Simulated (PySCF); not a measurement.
Geometry relaxation of Si2NH7SeO

System: Si2NH7SeO.
Method: PBE0-D3(BJ)/def2-SVP geometry optimisation, gas phase (PySCF 2.14.0).

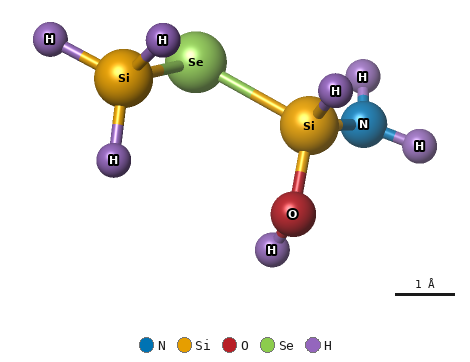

The starting structure (ball-and-stick view, seen at a tilt).

Input file:
```
{"job": {"xc": "PBE0", "basis": "def2-SVP", "d3": "d3bj", "grid": 1, "shake": 0.01, "kind": "geom"}, "charge": 0, "multiplicity": 1}
N     -2.111970    -0.833060     1.142360
Si    -1.026610     0.058990     0.163550
O     -1.078540    -0.464410    -1.372000
Se     1.025370    -0.384740     1.192790
Si     2.397490     0.619520    -0.275860
H     -3.119440    -0.745780     0.927030
H     -1.970910    -0.836250     2.133690
H     -1.139180     1.502820    -0.042050
H     -0.968100    -1.385920    -1.542030
H      2.059760     2.041610    -0.325660
H      2.242810     0.000750    -1.567750
H      3.729020     0.398200     0.301750
```

The first line tells a small driver script what to run in PySCF; the rest is the geometry in Å.

Launched with:
```bash
OMP_NUM_THREADS=1 python <driver script> task.json out
```

The program's output:
```
step   0  E = -3113.59935794  max force = 0.021714
step   1  E = -3113.60435453  max force = 0.007575
step   2  E = -3113.60516959  max force = 0.002760
step   3  E = -3113.60540003  max force = 0.000890
step   4  E = -3113.60558018  max force = 0.002359
step   5  E = -3113.60570140  max force = 0.001856
step   6  E = -3113.60577306  max force = 0.000463
step   7  E = -3113.60581382  max force = 0.000692
step   8  E = -3113.60583836  max force = 0.001115
step   9  E = -3113.60587390  max force = 0.001141
step  10  E = -3113.60591682  max force = 0.000779
step  11  E = -3113.60597240  max force = 0.000805
step  12  E = -3113.60606692  max force = 0.001484
step  13  E = -3113.60610344  max force = 0.000940
step  14  E = -3113.60612783  max force = 0.000388
step  15  E = -3113.60613549  max force = 0.000587
step  16  E = -3113.60614487  max force = 0.000993
step  17  E = -3113.60614655  max force = 0.000648
step  18  E = -3113.60614661  max force = 0.000342
optimisation converged
```

Trajectory as extended XYZ (Å, eV, eV/Å), 9 of the 19 frames kept, from step=0 to step=18:
```
12
Properties=species:S:1:pos:R:3:forces:R:3 step=0 energy=-84725.35404
N    -2.1120   -0.8331    1.1424   -1.0875   0.2436  -0.6325
Si   -1.0266    0.0590    0.1636    1.1166  -0.1815   0.8158
O    -1.0785   -0.4644   -1.3720   -0.2145   0.6182  -0.9363
Se    1.0254   -0.3847    1.1928   -0.8042  -0.2790   0.3663
Si    2.3975    0.6195   -0.2759   -0.2993   0.0541   0.7017
H    -3.1194   -0.7458    0.9270    0.7156  -0.1229   0.1722
H    -1.9709   -0.8363    2.1337    0.0943  -0.0644   0.6653
H    -1.1392    1.5028   -0.0420   -0.2073   0.4835   0.1654
H    -0.9681   -1.3859   -1.5420    0.1230  -1.0447  -0.1446
H     2.0598    2.0416   -0.3257    0.0307   0.6200  -0.1862
H     2.2428    0.0008   -1.5677    0.0626  -0.3332  -1.0060
H     3.7290    0.3982    0.3018    0.4701   0.0063   0.0189
12
Properties=species:S:1:pos:R:3:forces:R:3 step=2 energy=-84725.51218
N    -2.1235   -0.8504    1.0966    0.0447  -0.0166  -0.0116
Si   -0.9608    0.0017    0.1608   -0.1419   0.0257   0.0689
O    -0.9664   -0.5566   -1.3997    0.0285  -0.0514  -0.0162
Se    0.9924   -0.3634    1.3002    0.0066  -0.0098  -0.0814
Si    2.3229    0.7331   -0.2039    0.0004  -0.0002   0.0208
H    -3.0663   -1.0047    0.7545    0.0460   0.0729   0.0052
H    -2.0826   -0.8407    2.1088   -0.0175  -0.0364   0.0038
H    -1.1568    1.4650   -0.0216    0.0385  -0.0027  -0.0185
H    -0.8284   -1.5043   -1.5045    0.0149   0.0124   0.0129
H     1.9820    2.1844   -0.2875   -0.0081   0.0010   0.0034
H     2.2039    0.1314   -1.5641   -0.0021  -0.0051   0.0045
H     3.7194    0.5714    0.2949   -0.0099   0.0100   0.0082
12
Properties=species:S:1:pos:R:3:forces:R:3 step=4 energy=-84725.52336
N    -2.1300   -0.8244    1.1055   -0.0557  -0.0114  -0.0282
Si   -0.9528   -0.0387    0.1357    0.1213   0.0052  -0.0094
O    -0.9991   -0.6296   -1.4129   -0.0402   0.0329  -0.0045
Se    1.0188   -0.4784    1.2158   -0.0295  -0.0261   0.0312
Si    2.3233    0.7547   -0.1939   -0.0223   0.0293   0.0122
H    -3.0926   -0.8694    0.7878    0.0113   0.0081   0.0232
H    -2.0659   -0.8428    2.1160    0.0216   0.0048   0.0091
H    -1.0636    1.4295   -0.0727   -0.0312  -0.0011  -0.0082
H    -0.8811   -1.5819   -1.4892    0.0067  -0.0363  -0.0042
H     1.9142    2.1911   -0.1947    0.0022  -0.0028  -0.0076
H     2.2489    0.2284   -1.5875    0.0121   0.0005  -0.0116
H     3.7155    0.6284    0.3246    0.0037  -0.0030  -0.0021
12
Properties=species:S:1:pos:R:3:forces:R:3 step=7 energy=-84725.52971
N    -2.1113   -0.8008    1.1171    0.0101   0.0023  -0.0008
Si   -0.9389   -0.0852    0.0853   -0.0356  -0.0067  -0.0047
O    -1.0655   -0.7145   -1.4445    0.0204  -0.0157   0.0099
Se    1.0307   -0.5550    1.1503    0.0067   0.0174  -0.0043
Si    2.3234    0.7880   -0.1683    0.0081  -0.0047   0.0000
H    -3.0922   -0.7832    0.8599   -0.0059  -0.0048   0.0014
H    -1.9868   -0.8060    2.1226    0.0021   0.0021  -0.0012
H    -1.0206    1.3791   -0.1633    0.0120  -0.0019  -0.0076
H    -0.9818   -1.6727   -1.5003   -0.0092   0.0086   0.0025
H     1.8741    2.2100   -0.1011    0.0003   0.0022   0.0008
H     2.2945    0.3380   -1.5912   -0.0075  -0.0014   0.0044
H     3.7099    0.6690    0.3678   -0.0016   0.0024  -0.0004
12
Properties=species:S:1:pos:R:3:forces:R:3 step=9 energy=-84725.53135
N    -2.0936   -0.7843    1.1284    0.0397   0.0249   0.0085
Si   -0.9346   -0.1174    0.0484   -0.0587  -0.0040   0.0185
O    -1.0871   -0.8103   -1.4504    0.0247  -0.0098  -0.0110
Se    1.0317   -0.5417    1.1382    0.0137   0.0000  -0.0146
Si    2.3196    0.8294   -0.1554   -0.0087  -0.0080  -0.0033
H    -3.0832   -0.7755    0.9068    0.0098   0.0046  -0.0171
H    -1.9309   -0.7500    2.1281   -0.0247  -0.0059   0.0021
H    -1.0055    1.3346   -0.2672    0.0052  -0.0011  -0.0017
H    -1.0424   -1.7721   -1.4687    0.0007  -0.0097   0.0141
H     1.8988    2.2556   -0.0235    0.0062   0.0039   0.0002
H     2.2471    0.4339   -1.5927   -0.0065  -0.0001   0.0017
H     3.7157    0.6647    0.3423   -0.0015   0.0052   0.0026
12
Properties=species:S:1:pos:R:3:forces:R:3 step=11 energy=-84725.53403
N    -2.0719   -0.7372    1.1379    0.0190   0.0314   0.0189
Si   -0.9121   -0.1812   -0.0004    0.0073   0.0102   0.0250
O    -1.0736   -1.0099   -1.4263   -0.0038   0.0102  -0.0300
Se    1.0463   -0.5178    1.1332   -0.0014  -0.0414   0.0000
Si    2.2950    0.9052   -0.1412   -0.0200   0.0072  -0.0063
H    -3.0655   -0.7435    0.9348    0.0215   0.0072  -0.0309
H    -1.8889   -0.6271    2.1287   -0.0351  -0.0010   0.0046
H    -0.9554    1.2351   -0.4540   -0.0185   0.0044   0.0075
H    -1.0953   -1.9690   -1.3497    0.0196  -0.0317   0.0202
H     1.9573    2.3323    0.1397    0.0041  -0.0010  -0.0030
H     2.0826    0.6337   -1.5931    0.0048  -0.0011  -0.0040
H     3.7171    0.6461    0.2248    0.0025   0.0056  -0.0021
12
Properties=species:S:1:pos:R:3:forces:R:3 step=14 energy=-84725.53826
N    -2.0875   -0.7107    1.1259   -0.0007  -0.0090  -0.0046
Si   -0.8918   -0.1849    0.0121   -0.0064  -0.0017  -0.0080
O    -1.0297   -1.0319   -1.4077   -0.0153  -0.0057   0.0200
Se    1.0564   -0.5379    1.1537   -0.0007   0.0102  -0.0011
Si    2.2786    0.8963   -0.1384    0.0077  -0.0011   0.0002
H    -3.0677   -0.7136    0.8661   -0.0090  -0.0057   0.0017
H    -1.9605   -0.5845    2.1230    0.0032   0.0119  -0.0029
H    -0.9292    1.2288   -0.4515    0.0140  -0.0011  -0.0088
H    -1.0221   -1.9903   -1.3105    0.0111   0.0069  -0.0055
H     1.9493    2.3208    0.1639   -0.0012  -0.0011  -0.0009
H     2.0288    0.6378   -1.5871   -0.0004  -0.0032   0.0055
H     3.7111    0.6370    0.1849   -0.0022  -0.0003   0.0043
12
Properties=species:S:1:pos:R:3:forces:R:3 step=16 energy=-84725.53872
N    -2.0968   -0.6875    1.1153    0.0137  -0.0035  -0.0104
Si   -0.8884   -0.1932   -0.0002   -0.0511   0.0034  -0.0016
O    -1.0285   -1.0671   -1.4034    0.0156  -0.0095   0.0189
Se    1.0463   -0.5358    1.1654    0.0144   0.0133  -0.0187
Si    2.2771    0.8972   -0.1218    0.0019  -0.0173   0.0055
H    -3.0737   -0.7037    0.8436   -0.0025  -0.0029   0.0024
H    -1.9816   -0.5238    2.1084   -0.0038   0.0075   0.0009
H    -0.9111    1.2108   -0.4945    0.0135  -0.0029  -0.0010
H    -0.9953   -2.0235   -1.2927   -0.0013   0.0071  -0.0034
H     1.9561    2.3218    0.1876    0.0003   0.0019  -0.0019
H     2.0229    0.6449   -1.5707    0.0006  -0.0010   0.0033
H     3.7086    0.6270    0.1972   -0.0013   0.0038   0.0061
12
Properties=species:S:1:pos:R:3:forces:R:3 step=18 energy=-84725.53877
N    -2.1147   -0.6662    1.1031    0.0035   0.0043   0.0011
Si   -0.8964   -0.1912   -0.0094   -0.0074   0.0015   0.0025
O    -1.0251   -1.0881   -1.3982    0.0176  -0.0001  -0.0049
Se    1.0289   -0.5237    1.1767    0.0053   0.0003  -0.0068
Si    2.2852    0.8885   -0.1066   -0.0059  -0.0056   0.0048
H    -3.0869   -0.7079    0.8171    0.0027   0.0017  -0.0010
H    -2.0184   -0.4629    2.0910   -0.0042   0.0009   0.0009
H    -0.9032    1.2047   -0.5259   -0.0059   0.0001   0.0012
H    -0.9629   -2.0416   -1.2790   -0.0094  -0.0056   0.0049
H     1.9689    2.3182    0.1846    0.0002   0.0010  -0.0043
H     2.0501    0.6236   -1.5563    0.0034  -0.0004  -0.0013
H     3.7099    0.6135    0.2373    0.0000   0.0019   0.0028
```

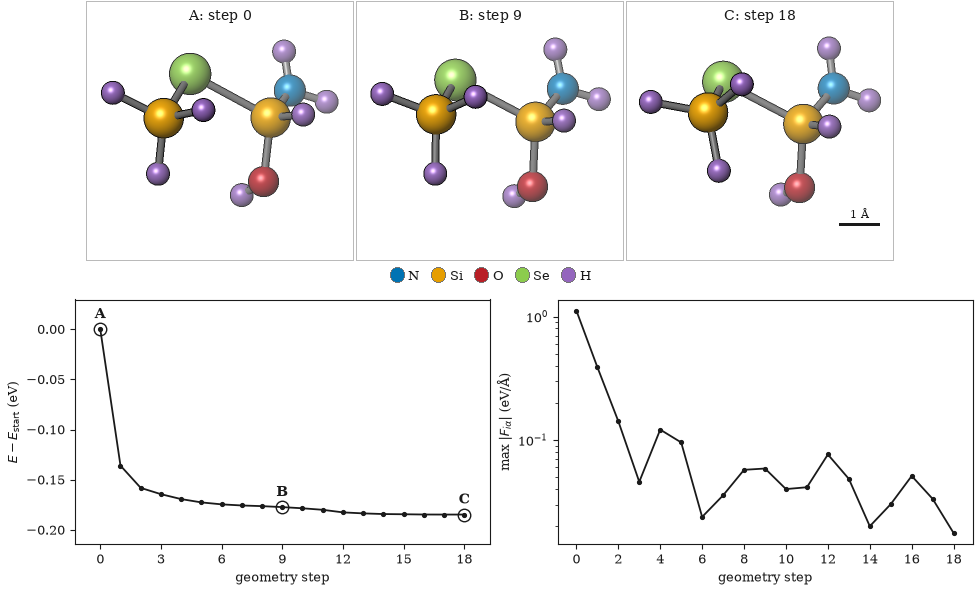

Frames of the relaxation (ball-and-stick view, seen at a tilt) above the curves, on which the letters mark them (steps are counted from 0).

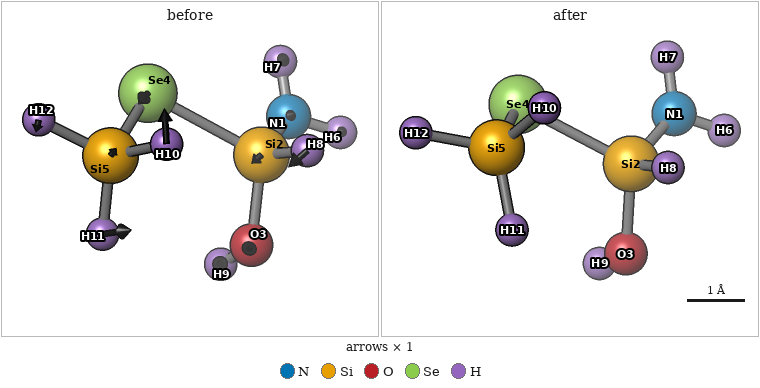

Before (left) and after (right) the relaxation, at one scale (ball-and-stick view, seen at a tilt). The black arrows give the displacements, at true length. The atom that moves furthest after the best rigid fit is H11 (0.69 Å). By element the largest moves are H 0.69 Å, O 0.40 Å, Se 0.36 Å, Si 0.25 Å, N 0.21 Å. Among the contacts that change: Si2–Se4 2.338 → 2.286 Å, Si5–H11 1.441 → 1.492 Å, Se4–Si5 2.247 → 2.285 Å, Si2–O3 1.623 → 1.658 Å. Among the angles that change: Si2–Se4–Si5 99.4° → 94.7°, N1–Si2–H8 123.1° → 118.8°, Si2–N1–H6 117.0° → 120.6°. Over 18 geometry steps the energy falls by 0.185 eV. Largest force component: 1.1 eV/Å at the start, 0.018 eV/Å at the end. (Atoms are counted from 1 in the order of the input.)

Results in brief:

```csv
quantity,value
outcome,converged
total energy,−3113.606147 hartree
dipole moment,1.79 D
point group,C1
hardware,"1 CPU thread, shared host"
wall time,2.1 min
peak memory,0.55 GiB
```

Hardware used: one thread of Arm Neoverse V2. The machine was shared with other jobs.
